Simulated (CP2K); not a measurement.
# C2H3ClNSi (SMILES C[Si](Cl)C#N): PM6

What is the vertical ionisation energy of C2H3ClNSi at PM6? 

The calculation is run with CP2K 2026.2.

3 further runs of the same task are left out: 3 set aside as unsound or not needed. Runs told in other sessions of the task aren't counted.

## 1. Starting point

The species is C2H3ClNSi (8 atoms), meant as a doublet with charge 0. As SMILES, `C[Si](Cl)C#N`. Geometry: relaxed at PBE0-D4/def2-TZVP.

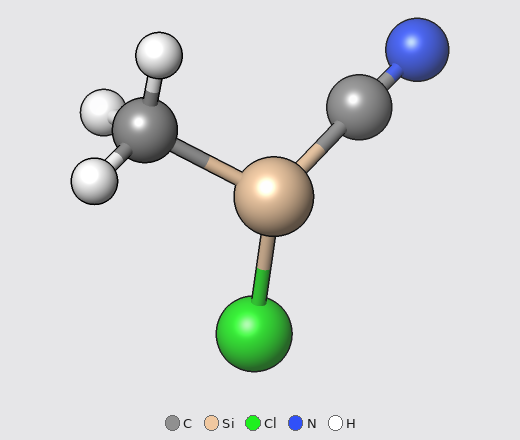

Viewed from a chosen angle; carbon grey, silicon light orange, chlorine green, nitrogen blue, hydrogen white.

## 2. A single-point energy at PM6

mol.inp reads:

```
&GLOBAL
  PROJECT mol
  RUN_TYPE ENERGY
  PRINT_LEVEL MEDIUM
&END GLOBAL

&FORCE_EVAL
  METHOD QUICKSTEP
  &DFT
    CHARGE 0
    MULTIPLICITY 2
    UNRESTRICTED_KOHN_SHAM T
    ! Quickstep
    &QS
      METHOD PM6
      EPS_DEFAULT 1.0E-10
      &SE
        &COULOMB
          CUTOFF [angstrom] 50
          RC_RANGE [angstrom] 0
        &END COULOMB
        &EXCHANGE
          CUTOFF [angstrom] 50
          RC_RANGE [angstrom] 0
        &END EXCHANGE
      &END SE
    &END QS
    &POISSON
      PERIODIC NONE
      POISSON_SOLVER ANALYTIC
    &END POISSON
    &SCF
      SCF_GUESS ATOMIC
      EPS_SCF 1.0E-06
      MAX_SCF 80
      ADDED_MOS 4
      &DIAGONALIZATION
        ALGORITHM STANDARD
      &END DIAGONALIZATION
      &MIXING
        METHOD DIRECT_P_MIXING
        ALPHA 0.4
      &END MIXING
    &END SCF
    &PRINT
      &MOMENTS
        PERIODIC F
        REFERENCE COM
        MAX_MOMENT 1
      &END MOMENTS
      &MO ON
        ENERGIES T
        OCCUPATION_NUMBERS T
        NDIGITS 6
        &EACH
          QS_SCF 0
        &END EACH
        ADD_LAST NUMERIC
      &END MO
      &HIRSHFELD OFF
      &END HIRSHFELD
    &END PRINT
  &END DFT
  ! structure
  &SUBSYS
    &CELL
      ABC [angstrom] 14.2 12.8 14.5
      PERIODIC NONE
    &END CELL
    &COORD
      C      5.997350     5.951750     8.442750
      Si     7.307050     7.144750     7.885550
      Cl     9.191450     6.403750     8.172950
      C      7.113950     7.485850     6.085750
      N      6.949950     7.794950     4.985850
      H      6.107650     5.005050     7.906950
      H      6.082250     5.764750     9.514150
      H      5.008550     6.364550     8.231550
    &END COORD
  &END SUBSYS
&END FORCE_EVAL
```

Command:

```bash
$ OMP_NUM_THREADS=1 cp2k.psmp -i mol.inp > mol.out 2>&1
```

Output:

```text
CP2K| version string:                                       CP2K version 2026.2
[...]
 GLOBAL| Method name                                                        CP2K
[...]
 GLOBAL| Run type                                                         ENERGY
[...]
                             - Atoms:                                          8
[...]
                             - Spherical basis functions:                     33
[...]
 Number of electrons:                                                         14
[...]
     1 P_Mix/Diag. 0.40E+00    0.0     0.46852941       -23.3657657297 -2.34E+01
[...]
    23 DIIS/Diag.  0.13E-06    0.0     0.00000040       -29.1184486980 -1.48E-12
  *** SCF run converged in    23 steps ***
  Core-core repulsion energy [eV]:                           1476.06460295198394
  Core Hamiltonian energy [eV]:                             -1261.00129817227776
  Two-electron integral energy [eV]:                        -2014.83317921429921
  Electronic energy [eV]:                                   -2268.41788777942747
  Total energy [eV]:                                         -792.35328482744342
  Atomic reference energy [eV]:                               792.88967707211521
  Heat of formation [kcal/mol]:                                12.36949999494704
[...]
 SE_DIPOLE| Moment [Debye]          1.52192971       1.02771131      -3.03063959
 SE_DIPOLE| Derivative [a.u.]       0.00000000       0.00000000       0.00000000
 ENERGY| Total FORCE_EVAL ( QS ) energy [hartree]            -29.118448697953092
[...]
```

Wall time 0.84 s (1 thread of Intel Xeon 6975P-C (Granite Rapids), shared host); peak memory 0.19 GiB.

## 3. The singlet cation

job.inp reads:

```
&GLOBAL
  PROJECT job
  RUN_TYPE ENERGY
  PRINT_LEVEL MEDIUM
&END

&FORCE_EVAL
  METHOD QS
  &DFT
    CHARGE 1
    MULTIPLICITY 1
    &QS
      METHOD PM6
      EPS_DEFAULT 1.0E-10
      &SE
        &COULOMB
          CUTOFF [angstrom] 50
          RC_RANGE [angstrom] 0
        &END
        &EXCHANGE
          CUTOFF [angstrom] 50
          RC_RANGE [angstrom] 0
        &END
      &END
    &END
    &POISSON
      PERIODIC NONE
      POISSON_SOLVER ANALYTIC
    &END
    &SCF
      SCF_GUESS ATOMIC
      EPS_SCF 1.0E-06
      MAX_SCF 80
      ADDED_MOS 4
      &DIAGONALIZATION
        ALGORITHM STANDARD
      &END
      &MIXING
        METHOD DIRECT_P_MIXING
        ALPHA 0.4
      &END
    &END
    &PRINT
      &MOMENTS
        PERIODIC F
        REFERENCE COM
        MAX_MOMENT 1
      &END
      &MO ON
        ENERGIES T
        OCCUPATION_NUMBERS T
        NDIGITS 6
        &EACH
          QS_SCF 0
        &END
        ADD_LAST NUMERIC
      &END
      &HIRSHFELD OFF
      &END
    &END
  &END
  &SUBSYS
    &CELL
      ABC [angstrom] 14.2 12.8 14.5
      PERIODIC NONE
    &END
    &COORD
      C      5.997350     5.951750     8.442750
      Si     7.307050     7.144750     7.885550
      Cl     9.191450     6.403750     8.172950
      C      7.113950     7.485850     6.085750
      N      6.949950     7.794950     4.985850
      H      6.107650     5.005050     7.906950
      H      6.082250     5.764750     9.514150
      H      5.008550     6.364550     8.231550
    &END
  &END
&END
```

Command:

```bash
$ OMP_NUM_THREADS=1 cp2k.psmp -i job.inp -o job.out
```

Output:

```text
CP2K| version string:                                       CP2K version 2026.2
[...]
 GLOBAL| Method name                                                        CP2K
[...]
 GLOBAL| Run type                                                         ENERGY
[...]
                             - Atoms:                                          8
[...]
                             - Spherical basis functions:                     33
[...]
 Number of electrons:                                                         26
[...]
     1 P_Mix/Diag. 0.40E+00    0.0     0.94344108       -23.5325067354 -2.35E+01
[...]
    17 DIIS/Diag.  0.12E-06    0.0     0.00000059       -28.8414085537 -1.23E-11
  *** SCF run converged in    17 steps ***
  Core-core repulsion energy [eV]:                           1476.06460295198394
  Core Hamiltonian energy [eV]:                             -1232.20488947566787
  Two-electron integral energy [eV]:                        -2057.34870518770958
  Electronic energy [eV]:                                   -2260.87924206952266
  Total energy [eV]:                                         -784.81463911753860
  Atomic reference energy [eV]:                               792.88967707211521
  Heat of formation [kcal/mol]:                               186.21481374968019
[...]
 SE_DIPOLE| Moment [Debye]          2.76543266      -1.67684244      -5.12467911
 SE_DIPOLE| Derivative [a.u.]       0.00000000       0.00000000       0.00000000
 ENERGY| Total FORCE_EVAL ( QS ) energy [hartree]            -28.841408553664785
[...]
```

It took 0.76 s on 1 thread of Intel Xeon 6975P-C (Granite Rapids), shared host; peak memory 0.19 GiB.

## 4. Results

Level: PM6.

```
                                             quantity           value
                      doublet C2H3ClNSi: total energy    -29.11845 Eh
                     doublet C2H3ClNSi: dipole moment          3.54 D
doublet C2H3ClNSi: HOMO energy (highest over α and β)        -7.75 eV
 doublet C2H3ClNSi: LUMO energy (lowest over α and β)        -1.79 eV
                 doublet C2H3ClNSi: heat of formation   12.4 kcal/mol
                         singlet cation: total energy    -28.84141 Eh
                          singlet cation: HOMO energy       -15.83 eV
                          singlet cation: LUMO energy        -7.32 eV
                        singlet cation: HOMO–LUMO gap         8.51 eV
                    singlet cation: heat of formation  186.2 kcal/mol
   vertical ionisation energy (to the singlet cation)        7.539 eV
```

The vertical ionisation energy comes to 7.54 eV (727 kJ/mol). Only the singlet of the ionised species was computed; a triplet could lie lower.
